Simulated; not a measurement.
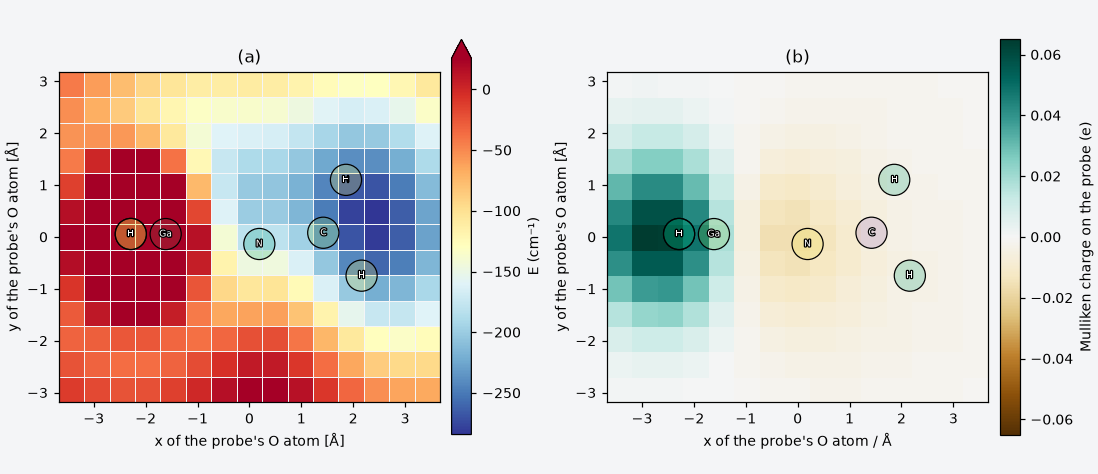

CH₄GaN (SMILES C=[N][GaH2]) with the probe H2O. The probe is moved over a plane parallel to the molecule's main plane, 3.70 Å above it. The first coordinate is: x of the probe's O atom; the second: y of the probe's O atom. Nothing is relaxed (molecule and probe rigid, the probe upright with O nearest the plane). The grid has 15 × 13 points. Points are written as (first, second). All energies are given in cm⁻¹ relative to molecule and probe far apart, each relaxed in its own basis (no counterpoise correction). All numbers below come from RKS B3LYP-D4/def2-SVPD.

Panel (a) is the energy; panel (b) is the computed Mulliken charge on the probe, in e.

In the figure: one coloured cell a grid point, labelled circles for the molecule's atoms, projected on the plane, one colour for all values above the top of the scale.

How does the Mulliken charge on the probe vary over the map, and what is it at the lowest grid point?

Leaving out the highest fifth of the energies, it runs from −0.02 e at (−0.49 Å, 0.00 Å) to 0.03 e at (−3.43 Å, 0.98 Å). At the lowest grid point, (2.45 Å, 0.49 Å), it is 0.00 e.

The run behind this (10 atoms in its input) needed 52 min on one thread of Arm Neoverse N1. Command: `dft run input.yaml --threads 1 --pin off --max-ram 2560MiB --backend cpu --events-out ev --progress --plain --runs-dir out`. The host was shared, so the time is rough. The program was a development build.
